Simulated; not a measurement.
CH5AlBrF

Input file:

```
crystal:
  periodic: [false, false, false]
  atoms:
    - {symbol: Al, position_ang: [-0.593059, 0.165170, -0.406176]}
    - {symbol: H, position_ang: [0.014200, 0.776198, -1.786088]}
    - {symbol: C, position_ang: [0.298603, -1.245437, 0.571780]}
    - {symbol: F, position_ang: [-2.204299, 0.482037, -0.217310]}
    - {symbol: H, position_ang: [0.481328, 1.927306, -0.926650]}
    - {symbol: Br, position_ang: [0.578467, 2.501114, 0.455031]}
    - {symbol: H, position_ang: [1.384557, -1.176440, 0.471981]}
    - {symbol: H, position_ang: [0.049315, -1.201638, 1.635191]}
    - {symbol: H, position_ang: [-0.009211, -2.228311, 0.202241]}
basis:
  gaussian: {orbitals: def2-TZVPP}
hamiltonian: {xc: pbe0, dispersion: d4}
output: {orbitals: {seedname: orbitals}}
```

Launched as:

```sh
dft run in.yaml --threads 4 --pin off --events-out ev --progress --plain --max-ram 9574MiB
```

A transition-state structure; geometry: PBE0-D4/def2-TZVP.

These are results of RKS PBE0-D4/def2-TZVPP, not measurements.

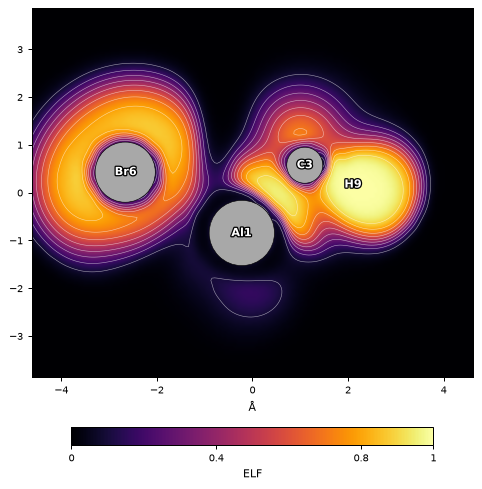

Figure 1. ELF on the plane of atoms C3, Al1 and Br6. Grey discs cover the atomic cores.

Read the bonding off the picture.

The section cuts through Al, C, Br and H sites.
C–Al (1.93 Å): the ELF peaks at about 0.95 between the atoms; a shared but strongly polarised pair.
Al–Br (2.75 Å): the ELF peaks at about 0.75 in the valence shell of Br, 1.0 Å from its nucleus, and is about 0.55 at the midpoint.
C–H (1.09 Å): the ELF climbs to about 1 towards the hydrogen, as it does in any bond to H (an ordinary covalent bond to hydrogen).
The ELF also peaks beside Br6, away from the bonds: lone-pair regions.

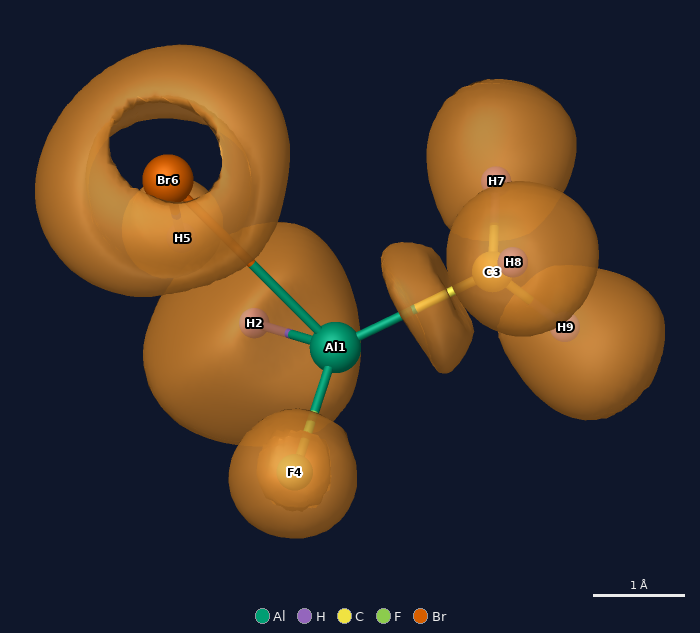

Figure 2. Isosurface of the electron localisation function at 0.8 (orange), seen at an oblique angle. Only the valence region is drawn (cores and ρ < 0.01 e/Å³ removed).

Describe the localisation domains.

At this value the surface marks out one region between bonded Al–C atoms (shared pairs), five regions around hydrogen nuclei, one region wrapped around Br (its valence shell) and one region wrapped around F (its valence shell). Along the contacts the grid gives the following. Al–F (1.65 Å): the ELF peaks at about 0.85 in the valence shell of F, 0.6 Å from its nucleus, and is about 0.25 at the midpoint.

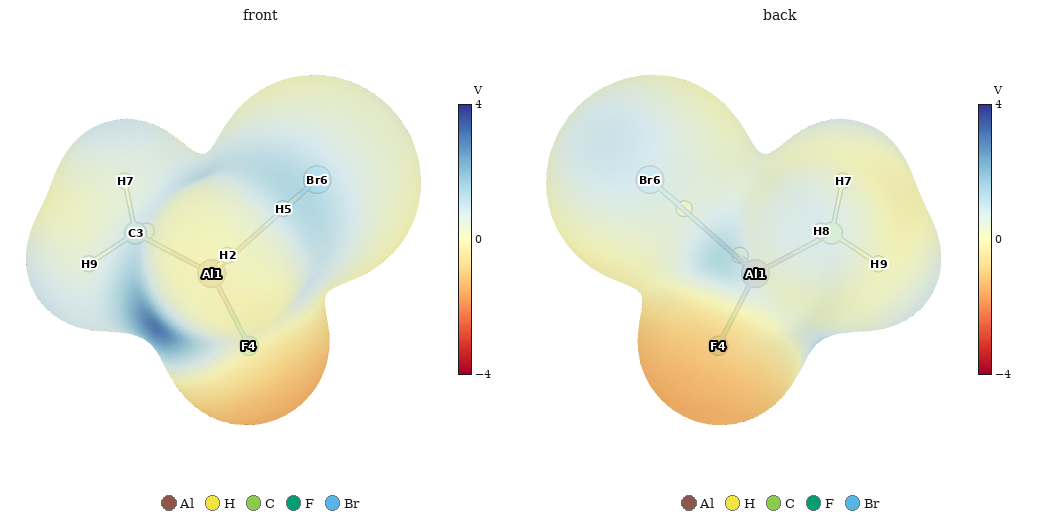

Figure 3. The electrostatic potential painted on the density surface at 0.002 e/bohr³, seen from the front and from behind; the colour scale runs from red (negative) to blue (positive).

Which sites attract a positive test charge, and which a negative one?

A positive charge is drawn to the negative regions and a negative charge to the positive ones. The most negative region (about −1.5 V) lies over F4, the most positive (about +3.0 V) over Al1.

The PBE0-D4/def2-TZVPP run behind this (9 atoms in its input) took 2.9 s of wall time on 4 threads of Arm Neoverse V2. The host was shared with other jobs. The program was a development build.
